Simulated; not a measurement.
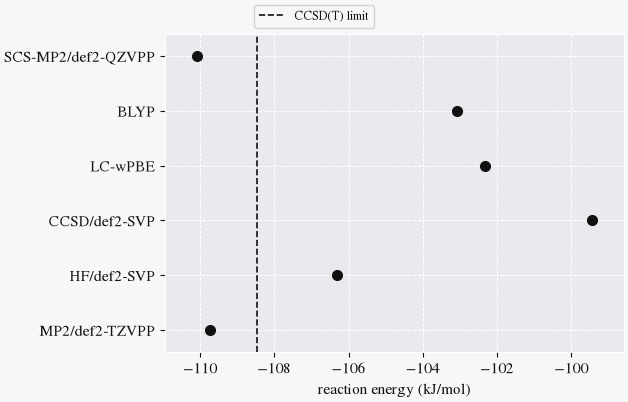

Electronic reaction energy of CH₈O₂Si₂ (C[SiH](O)O[SiH3]) + HBr (Br) → Si₂H₅O₂Br (O[SiH](Br)O[SiH3]) + CH₄ (C) (SMILES in brackets) at several levels (functionals in def2-TZVPP unless a basis is named), isolated molecules at PBE0-D4 triple-zeta geometries, minima by their frequencies, no zero-point or thermal terms. The line is frozen-core CCSD(T) at the basis limit (MP2 extrapolated from triple and quadruple zeta, plus CCSD(T) less MP2 in a smaller set). The distance of SCS-MP2/def2-QZVPP, CCSD/def2-SVP, HF/def2-SVP and MP2/def2-TZVPP to the limit includes basis error. The limit lies 5.6 kJ/mol from CCSD(T)/def2-TZVPP, so the line itself is uncertain by a part of that.

What range do the values span, the line included?

From −110.1 kJ/mol (SCS-MP2/def2-QZVPP) to −99.4 kJ/mol (CCSD/def2-SVP).

Give the values.

```csv
level,kJ/mol,less CCSD(T) limit
SCS-MP2/def2-QZVPP,−110.1,−1.6
BLYP,−103.1,5.4
LC-wPBE,−102.3,6.1
CCSD/def2-SVP,−99.4,9.0
HF/def2-SVP,−106.3,2.2
MP2/def2-TZVPP,−109.7,−1.3
CCSD(T) limit,−108.5,0.0
```

Note: no scalar relativity up to krypton; outer-core shells are correlated without core-valence functions, which makes the correlated values less sure; one conformer of each flexible molecule.
